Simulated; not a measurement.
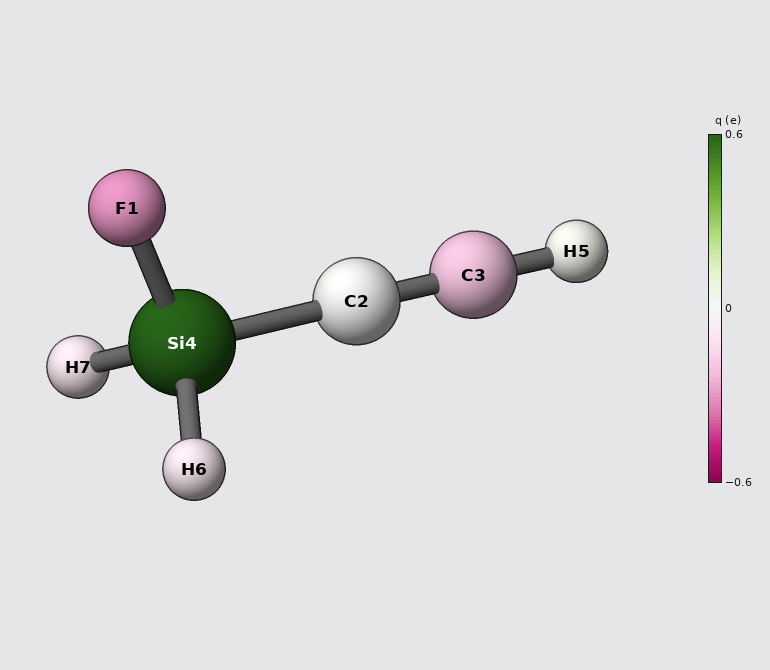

Atoms are coloured by their Mulliken charges. Computed geometry: PBE-D4/def2-SVP optimisation. No frequency run is at hand to confirm it as a minimum. Level of theory: RKS PBE-D4/def2-SVP.

**Which atom carries the highest charge (most positive or least negative)?**

Si4 (0.60 e).

**And the lowest?**

F1 (−0.30 e).

Give the Mulliken charges atom by atom.

```json
{"atom": "F1", "value (e)": "−0.30"}
{"atom": "C2", "value (e)": "0.01"}
{"atom": "C3", "value (e)": "−0.20"}
{"atom": "Si4", "value (e)": "0.60"}
{"atom": "H5", "value (e)": "0.03"}
{"atom": "H6", "value (e)": "−0.07"}
{"atom": "H7", "value (e)": "−0.07"}
```

Mulliken values depend strongly on the basis set and can even reverse the polarity of a bond.

Timing: the run behind this (7 atoms in its input) took 18 s (wall time) on 2 threads of Arm Neoverse V2. The host was shared, so the time is rough. The program was a development build.
